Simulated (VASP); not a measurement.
# GaP: the band gap up a ladder of functionals

How does the gap of GaP depend on the functional? The levels: LDA, PBE, r2SCAN, TB-mBJ, SCAN, HSE06, B3LYP, r2SCANh, HSE03, PBE0 and PBE + SOC. LASPH is on for some levels and off for others; the table marks which. The start is a cell from a database of measured crystal structures.

Main program and level: VASP 6.6.1; LDA; plane waves and PAW (Ga_d, P), in the first sound run; inputs show where later runs differ.

## 1. Starting point

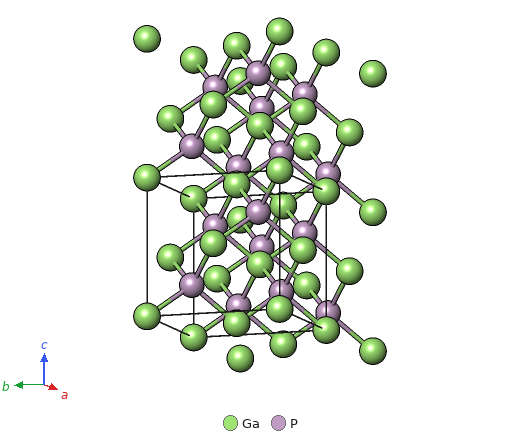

The starting structure, seen from a free direction (gallium green, phosphorus pink). 2×1×2 cells are drawn. This picture shows the conventional cell, with its axes. Bonds to atoms that aren't drawn are left out. Some periodic images of atoms are drawn too.

Coordinates:

```xyz
2
Lattice="0.0000 2.7252 2.7252 2.7252 0.0000 2.7252 2.7252 2.7252 0.0000" Properties=species:S:1:pos:R:3 pbc="T T T"
Ga    0.0000    0.0000    0.0000
P     1.3626    1.3626    1.3626
```

## 2. Bands with LDA, k 4×4×4

Levels along the symmetry lines show where the bands peak and cross; KPOINTS_OPT computes them in the converged potential. LDA, the lowest rung, knows the local density alone.

INCAR

```
SYSTEM = GaP
PREC = Accurate
ENCUT = 400
EDIFF = 1E-06
NELM = 100
ISMEAR = 0
SIGMA = 0.02
LREAL = .FALSE.
ALGO = Normal
GGA = CA
NBANDS = 21
LORBIT = 11
LWAVE = .FALSE.
LCHARG = .FALSE.
KPAR = 4
```

POSCAR

```
GaP
1.0
    0.0000000000      2.7252500000      2.7252500000
    2.7252500000      0.0000000000      2.7252500000
    2.7252500000      2.7252500000      0.0000000000
Ga P
1 1
Direct
    0.0000000000      0.0000000000      0.0000000000
    0.2500000000      0.2500000000      0.2500000000
```

KPOINTS

```
Automatic mesh
0
Gamma
4 4 4
0 0 0
```

KPOINTS_OPT

```
Line mode
16
Line-mode
Reciprocal
  0.00000000   0.00000000   0.00000000 GAMMA
  0.50000000   0.00000000   0.50000000 X

  0.50000000   0.00000000   0.50000000 X
  0.50000000   0.25000000   0.75000000 W

  0.50000000   0.25000000   0.75000000 W
  0.37500000   0.37500000   0.75000000 K

  0.37500000   0.37500000   0.75000000 K
  0.00000000   0.00000000   0.00000000 GAMMA

  0.00000000   0.00000000   0.00000000 GAMMA
  0.50000000   0.50000000   0.50000000 L

  0.50000000   0.50000000   0.50000000 L
  0.62500000   0.25000000   0.62500000 U

  0.62500000   0.25000000   0.62500000 U
  0.50000000   0.25000000   0.75000000 W

  0.50000000   0.25000000   0.75000000 W
  0.50000000   0.50000000   0.50000000 L

  0.50000000   0.50000000   0.50000000 L
  0.37500000   0.37500000   0.75000000 K

  0.62500000   0.25000000   0.62500000 U
  0.50000000   0.00000000   0.50000000 X
```

PAW data sets: Ga_d and P (PBE family, release 64).

Started as:

```sh
mpirun -np 4 vasp_std
```

Numbers of over 12 decimals in the logs are rounded to 6 here.

The program printed:

```text
[banner, memory and clock lines left out]
running    4 mpi-ranks, on    1 nodes
 distrk:  each k-point on    1 cores,    4 groups
 distr:  one band on    1 cores,    1 groups

 POSCAR found type information on POSCAR GaP
 POSCAR found :  2 types and       2 ions
|                                                                             |
|               ----> ADVICE to this user running VASP <----                  |
|                                                                             |
|     You enforced a specific xc type in the INCAR file but a different       |
|     [... a line on the potential file left out ...]
|     I HOPE YOU KNOW WHAT YOU ARE DOING!                                     |
|                                                                             |

 LDA part: xc-table for (Slater(with rela. corr.)+CA(PZ))
 , standard interpolation
 POSCAR, INCAR and KPOINTS ok, starting setup
 FFT: planning ... GRIDC
 FFT: planning ... GRID_SOFT
 FFT: planning ... GRID
 WAVECAR not read
 entering main loop
       N       E                     dE             d eps       ncg     rms          rms(c)
DAV:   1     0.889230362329E+02    0.88923E+02   -0.72569E+03   367   0.105E+03
DAV:   2    -0.213697475630E+01   -0.91060E+02   -0.84642E+02   356   0.267E+02
DAV:   3    -0.105435628913E+02   -0.84066E+01   -0.83257E+01   381   0.595E+01
DAV:   4    -0.106947875779E+02   -0.15122E+00   -0.15110E+00   424   0.814E+00
DAV:   5    -0.106968305020E+02   -0.20429E-02   -0.20428E-02   366   0.910E-01    0.355E+00
DAV:   6    -0.103923877890E+02    0.30444E+00   -0.28260E-01   505   0.941E+00    0.218E+00
DAV:   7    -0.103432567196E+02    0.49131E-01   -0.67768E-02   429   0.164E+00    0.874E-01
DAV:   8    -0.103377693425E+02    0.54874E-02   -0.11400E-02   402   0.905E-01    0.204E-01
DAV:   9    -0.103377467760E+02    0.22566E-04   -0.97123E-04   456   0.324E-01    0.449E-02
DAV:  10    -0.103377526561E+02   -0.58801E-05   -0.46950E-05   468   0.641E-02    0.205E-02
DAV:  11    -0.103377601222E+02   -0.74660E-05   -0.88806E-06   402   0.306E-02    0.783E-03
DAV:  12    -0.103377599472E+02    0.17499E-06   -0.37060E-07   280   0.504E-03
   1 F= -.10337760E+02 E0= -.10337760E+02  d E =-.547774E-11
 Start KPOINTS_OPT (optional k-point list driver)
k-point batch [1-8\160]
       N       E                     dE             ncg
DAV:   1     0.760529688129E+02   -0.90375E+03      385
DAV:   2    -0.689045050843E+03   -0.76510E+03      374
DAV:   3    -0.765025225362E+03   -0.75980E+02      381
DAV:   4    -0.766579702332E+03   -0.15545E+01      391
DAV:   5    -0.766601242771E+03   -0.21540E-01      381
DAV:   6    -0.766602018114E+03   -0.77534E-03      471
DAV:   7    -0.766602033791E+03   -0.15677E-04      415
DAV:   8    -0.766602034122E+03   -0.33101E-06      305
[...]
k-point batch [153-160\160]
       N       E                     dE             ncg
DAV:   1    -0.487766318689E+02   -0.49813E+04      388
DAV:   2    -0.802425540412E+03   -0.75365E+03      367
DAV:   3    -0.875205930179E+03   -0.72780E+02      422
DAV:   4    -0.876559373252E+03   -0.13534E+01      381
DAV:   5    -0.876575592800E+03   -0.16220E-01      457
DAV:   6    -0.876576149037E+03   -0.55624E-03      437
DAV:   7    -0.876576153822E+03   -0.47847E-05      457
DAV:   8    -0.876576153857E+03   -0.34896E-07      297
```

Elapsed: 7.2 s, on 4 MPI ranks of Intel Xeon 6975P-C (Granite Rapids), shared host; peak memory 0.53 GiB.

Lines that name or quote the potential files are left out of all logs, and their timing lines are given in words.

OUTCAR, selected parts (step 2):

```text
ion  position               nearest neighbor table
   1  0.000  0.000  0.000-   2 2.36   2 2.36   2 2.36   2 2.36
   2  0.250  0.250  0.250-   1 2.36   1 2.36   1 2.36   1 2.36

  LATTYP: Found a face centered cubic cell.
 ALAT       =     5.4505000000

 Subroutine GETGRP returns: Found 24 space group operations
 (whereof 24 operations were pure point group operations)

The static configuration has the point symmetry T_d .

 Found      8 irreducible k-points:

   k-points           NKPTS =      8   k-points in BZ     NKDIM =      8   number of bands    NBANDS=     21

   dimension x,y,z NGX =    28 NGY =   28 NGZ =   28
   dimension x,y,z NGXF=    56 NGYF=   56 NGZF=   56

   ENCUT  =  400.0 eV  29.40 Ry    5.42 a.u.   6.29  6.29  6.29*2*pi/ulx,y,z

   NELECT =      18.0000    total number of electrons

 k-points in reciprocal lattice and weights: Automatic mesh
   0.00000000  0.00000000  0.00000000       0.016
   0.25000000  0.00000000  0.00000000       0.125
   0.50000000  0.00000000  0.00000000       0.062
   0.25000000  0.25000000  0.00000000       0.094
   0.50000000  0.25000000  0.00000000       0.375
  -0.25000000  0.25000000  0.00000000       0.188
   0.50000000  0.50000000  0.00000000       0.047
  -0.25000000  0.50000000  0.25000000       0.094

 average (electrostatic) potential at core
       1 -65.0239       2 -83.2447

 E-fermi :   4.5640

 k-point     1 :       0.0000    0.0000    0.0000
  band No.  band energies     occupation
    ...
      5     -10.0822      2.00000
      6      -8.0565      2.00000
      7       4.4782      2.00000
      8       4.4782      2.00000
      9       4.4782      2.00000
     10       6.1010      0.00000
     11       8.2462      0.00000
     12       8.2462      0.00000
     13       8.2462      0.00000
     14      12.9226      0.00000
    ...

 k-point     2 :       0.2500    0.0000    0.0000
  band No.  band energies     occupation
    ...
      5     -10.0813      2.00000
      6      -7.2748      2.00000
      7       0.5252      2.00000
      8       3.7984      2.00000
      9       3.7984      2.00000
     10       6.4593      0.00000
     11       9.1151      0.00000
     12       9.1151      0.00000
     13      10.6597      0.00000
     14      13.4153      0.00000
    ...

 k-point     3 :       0.5000    0.0000    0.0000
  band No.  band energies     occupation
    ...
      5     -10.0751      2.00000
      6      -5.9553      2.00000
      7      -2.2719      2.00000
      8       3.3365      2.00000
      9       3.3365      2.00000
     10       5.9717      0.00000
     11       9.0907      0.00000
     12       9.0907      0.00000
     13      12.4834      0.00000
     14      15.1083      0.00000
    ...

  Total       -0.5889727     -0.5889727     -0.5889727     -0.0000000      0.0000000      0.0000000
  in kB      -23.3107755    -23.3107755    -23.3107755     -0.0000000      0.0000000      0.0000000
  external PRESSURE =     -23.3107755 kB  Pullay stress =       0.0000000 kB

  energy-cutoff  :      400.00
  volume of cell :       40.48
      direct lattice vectors                 reciprocal lattice vectors
     0.000000000  2.725250000  2.725250000    -0.183469406  0.183469406  0.183469406
     2.725250000  0.000000000  2.725250000     0.183469406 -0.183469406  0.183469406
     2.725250000  2.725250000  0.000000000     0.183469406  0.183469406 -0.183469406

 POSITION                                       TOTAL-FORCE (eV/Angst)
 -----------------------------------------------------------------------------------
      0.00000      0.00000      0.00000         0.000000      0.000000      0.000000
      1.36262      1.36262      1.36262        -0.000000     -0.000000     -0.000000
 -----------------------------------------------------------------------------------
    total drift:                                0.000001      0.000001      0.000001

  FREE ENERGIE OF THE ION-ELECTRON SYSTEM (eV)
  ---------------------------------------------------
  free  energy   TOTEN  =       -10.3377599472 eV

  energy  without entropy=      -10.3377599472  energy(sigma->0) =      -10.33775995

 total charge
# of ion       s       p       d       tot
------------------------------------------
    1        0.856   0.860  10.014  11.730
    2        1.003   1.523   0.000   2.526
--------------------------------------------------
tot          1.859   2.383  10.014  14.256

[... 3 further parts left out ...]
```

Spin-orbit coupling is off here; it would split degenerate levels. The PAW data sets were made with PBE, though LDA sets exist; this is a small mismatch. At this level the cell is under a tension of 2.3 GPa, so at these settings it is away from equilibrium.

This step gave:

* SCF cycles: 12
* electrons: 18
* bands: 21
* irreducible k-points: 8
* symmetry operations: 24
* free energy (TOTEN): -10.34 eV
* Fermi energy: 4.564 eV
* pressure: -2.331 GPa
* metallic: no
* least gap on mesh and path: 1.407 eV
* least direct gap on mesh and path: 1.623 eV
* valence top at k: 0, 0, 0
* conduction bottom at k: 0.4333, 0, 0.4333
* least direct gap at k: 0, 0, 0

The electronic bands at the labelled points (eV, zero at the valence-band top; v1 is the highest filled band, c1 the lowest empty one):

```tsv
point	v3	v2	v1	c1	c2	c3	c4
Γ	0.00	0.00	0.00	1.62	3.77	3.77	3.77
X	-6.88	-2.73	-2.73	1.46	1.66	10.46	10.46
W	-6.68	-3.65	-3.51	4.58	4.77	5.94	6.01
K	-6.67	-4.03	-2.30	2.01	4.68	8.14	8.15
Γ	0.00	0.00	0.00	1.62	3.77	3.77	3.77
L	-6.75	-1.14	-1.14	1.49	4.61	4.61	8.01
U	-6.67	-4.03	-2.30	2.01	4.68	8.14	8.15
W	-6.68	-3.65	-3.51	4.58	4.77	5.94	6.01
L	-6.75	-1.14	-1.14	1.49	4.61	4.61	8.01
K	-6.67	-4.03	-2.30	2.01	4.68	8.14	8.15
jump to U	-6.67	-4.03	-2.30	2.01	4.68	8.14	8.15
X	-6.88	-2.73	-2.73	1.46	1.66	10.46	10.46
```

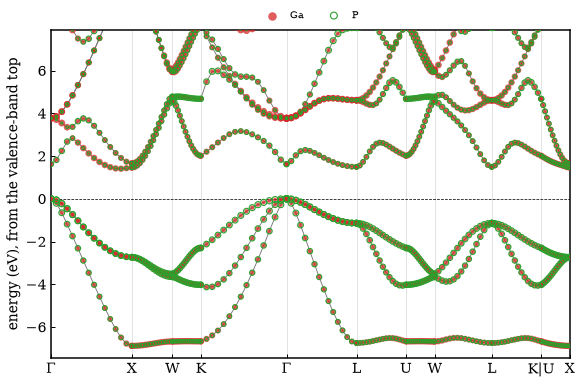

Electronic bands along the path; dots are coloured as in the legend, and their area grows with the weight.

The gap is 1.41 eV, indirect, from Γ to a point between the labelled ones.

## 3. Bands with PBE, k 4×4×4

This step: PBE; plane waves and PAW (Ga_d, P) (VASP 6.6.1).

PBE, the usual starting point, adds the gradient of the density.

Edit INCAR of step 2 so:

```diff
@@ -9,3 +9,3 @@
 ALGO = Normal
-GGA = CA
+GGA = PE
 NBANDS = 21
```

POSCAR is that of step 2.

KPOINTS is that of step 2.

KPOINTS_OPT is that of step 2.

Started as:

```sh
mpirun -np 4 vasp_std
```

The program printed:

```text
[banner, memory and clock lines left out]
running    4 mpi-ranks, on    1 nodes
 distrk:  each k-point on    1 cores,    4 groups
 distr:  one band on    1 cores,    1 groups

 POSCAR found type information on POSCAR GaP
 POSCAR found :  2 types and       2 ions
 LDA part: xc-table for (Slater+PW92), standard interpolation
 POSCAR, INCAR and KPOINTS ok, starting setup
 FFT: planning ... GRIDC
 FFT: planning ... GRID_SOFT
 FFT: planning ... GRID
 WAVECAR not read
 entering main loop
       N       E                     dE             d eps       ncg     rms          rms(c)
DAV:   1     0.903262928797E+02    0.90326E+02   -0.72622E+03   367   0.106E+03
DAV:   2    -0.813658652443E+00   -0.91140E+02   -0.84712E+02   356   0.267E+02
DAV:   3    -0.912470525450E+01   -0.83110E+01   -0.82320E+01   381   0.592E+01
DAV:   4    -0.927100651746E+01   -0.14630E+00   -0.14618E+00   419   0.801E+00
DAV:   5    -0.927297279269E+01   -0.19663E-02   -0.19662E-02   371   0.893E-01    0.428E+00
DAV:   6    -0.900080736065E+01    0.27217E+00   -0.26104E-01   500   0.811E+00    0.288E+00
DAV:   7    -0.897061499047E+01    0.30192E-01   -0.82478E-02   399   0.164E+00    0.113E+00
DAV:   8    -0.897156606676E+01   -0.95108E-03   -0.13237E-02   381   0.107E+00    0.251E-01
DAV:   9    -0.897216271079E+01   -0.59664E-03   -0.13254E-03   381   0.374E-01    0.776E-02
DAV:  10    -0.897225686198E+01   -0.94151E-04   -0.10380E-04   428   0.100E-01    0.399E-02
DAV:  11    -0.897233797358E+01   -0.81112E-04   -0.90546E-05   361   0.638E-02    0.651E-03
DAV:  12    -0.897233785966E+01    0.11392E-06   -0.22002E-06   420   0.128E-02
   1 F= -.89723379E+01 E0= -.89723379E+01  d E =-.133318E-19
 Start KPOINTS_OPT (optional k-point list driver)
k-point batch [1-8\160]
       N       E                     dE             ncg
DAV:   1     0.115118863029E+03   -0.86468E+03      385
DAV:   2    -0.651581265943E+03   -0.76670E+03      374
DAV:   3    -0.726876770501E+03   -0.75296E+02      381
DAV:   4    -0.728392918478E+03   -0.15161E+01      386
DAV:   5    -0.728413581896E+03   -0.20663E-01      381
DAV:   6    -0.728414334416E+03   -0.75252E-03      468
DAV:   7    -0.728414353120E+03   -0.18704E-04      426
DAV:   8    -0.728414353751E+03   -0.63109E-06      335
[...]
k-point batch [153-160\160]
       N       E                     dE             ncg
DAV:   1    -0.972399097038E+01   -0.49423E+04      388
DAV:   2    -0.763740019722E+03   -0.75402E+03      359
DAV:   3    -0.835976239815E+03   -0.72236E+02      414
DAV:   4    -0.837298074193E+03   -0.13218E+01      389
DAV:   5    -0.837313737355E+03   -0.15663E-01      438
DAV:   6    -0.837314287250E+03   -0.54989E-03      458
DAV:   7    -0.837314296296E+03   -0.90461E-05      433
DAV:   8    -0.837314296721E+03   -0.42442E-06      343
```

It took 7.6 s on 4 MPI ranks; peak memory 0.59 GiB.

OUTCAR, selected parts (step 3):

```text
The static configuration has the point symmetry T_d .

 Found      8 irreducible k-points:

   NELECT =      18.0000    total number of electrons

 E-fermi :   4.8228

 k-point     1 :       0.0000    0.0000    0.0000
  band No.  band energies     occupation
    ...
      5      -9.8012      2.00000
      6      -7.8030      2.00000
      7       4.6992      2.00000
      8       4.6992      2.00000
      9       4.6992      2.00000
     10       6.5134      0.00000
     11       8.5540      0.00000
     12       8.5540      0.00000
     13       8.5540      0.00000
     14      13.4894      0.00000
    ...

 k-point     2 :       0.2500    0.0000    0.0000
  band No.  band energies     occupation
    ...
      5      -9.8002      2.00000
      6      -7.0264      2.00000
      7       0.8101      2.00000
      8       4.0321      2.00000
      9       4.0321      2.00000
     10       6.8338      0.00000
     11       9.4139      0.00000
     12       9.4139      0.00000
     13      11.0444      0.00000
     14      13.6555      0.00000
    ...

  Total        0.6716573      0.6716573      0.6716573      0.0000000      0.0000000      0.0000000
  in kB       26.5833254     26.5833254     26.5833254      0.0000000      0.0000000      0.0000000
  external PRESSURE =      26.5833254 kB  Pullay stress =       0.0000000 kB

 POSITION                                       TOTAL-FORCE (eV/Angst)
 -----------------------------------------------------------------------------------
      0.00000      0.00000      0.00000         0.000000      0.000000     -0.000000
      1.36262      1.36262      1.36262        -0.000000     -0.000000      0.000000
 -----------------------------------------------------------------------------------
    total drift:                                0.000003      0.000003      0.000002

  FREE ENERGIE OF THE ION-ELECTRON SYSTEM (eV)
  ---------------------------------------------------
  free  energy   TOTEN  =        -8.9723378597 eV

  energy  without entropy=       -8.9723378597  energy(sigma->0) =       -8.97233786

 total charge
# of ion       s       p       d       tot
------------------------------------------
    1        0.848   0.859  10.014  11.721
    2        1.009   1.546   0.000   2.555
--------------------------------------------------
tot          1.857   2.405  10.014  14.276

[... 8 parts as in an earlier step ...]

[... 5 further parts left out ...]
```

At this level the cell is under a pressure of 2.7 GPa, so at these settings it is away from equilibrium.

Numbers from this step:

```
free energy (TOTEN)               : -8.972 eV
Fermi energy                      : 4.823 eV
pressure                          : 2.658 GPa
least gap on mesh and path        : 1.565 eV
least direct gap on mesh and path : 1.814 eV
```

Electronic bands along the path, in eV, zero at the valence-band top; v1 is the highest filled band, c1 the lowest empty one:

```tsv
point	v3	v2	v1	c1	c2	c3	c4
Γ	0.00	0.00	0.00	1.81	3.85	3.85	3.85
X	-6.78	-2.70	-2.70	1.63	1.80	10.57	10.57
W	-6.58	-3.59	-3.44	4.69	4.85	6.08	6.14
K	-6.57	-3.95	-2.27	2.16	4.79	8.22	8.26
Γ	0.00	0.00	0.00	1.81	3.85	3.85	3.85
L	-6.65	-1.12	-1.12	1.65	4.69	4.69	8.27
U	-6.57	-3.95	-2.27	2.16	4.79	8.22	8.26
W	-6.58	-3.59	-3.44	4.69	4.85	6.08	6.14
L	-6.65	-1.12	-1.12	1.65	4.69	4.69	8.27
K	-6.57	-3.95	-2.27	2.16	4.79	8.22	8.26
jump to U	-6.57	-3.95	-2.27	2.16	4.79	8.22	8.26
X	-6.78	-2.70	-2.70	1.63	1.80	10.57	10.57
```

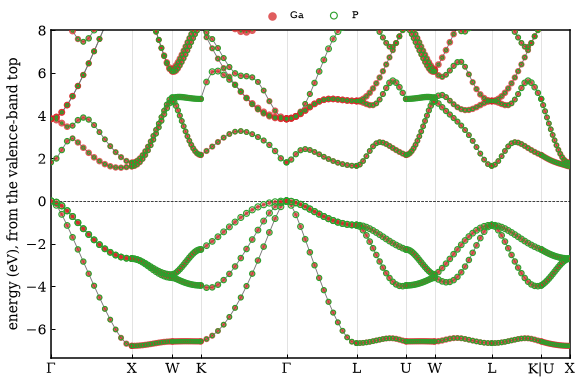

Electronic bands along the path; dots are coloured as in the legend, and their area grows with the weight.

The gap is 1.56 eV, indirect, from Γ to a point between the labelled ones. Against LDA that is +0.16 eV; the cost is about the same.

[end of part 1 of 4]

[Lines on the potential files, build, host, timing and source positions are cut from VASP's logs without a mark.]

[Logs are printed without paths, hosts, clocks, repeated set-up lines and the standing remarks that a program may print on its own settings, such as how far it seeks lower states.]

[Hosts, paths, dates, database ids (printed as entryN), source tags and the programs' standing remarks are cut or masked in the printed files.]

[A measured line is paired with the nearest computed mode of its activity, which favours agreement.]

[In band tables of VASP the shares of atoms and orbitals are scaled to a sum of 1 inside the atoms' spheres.]
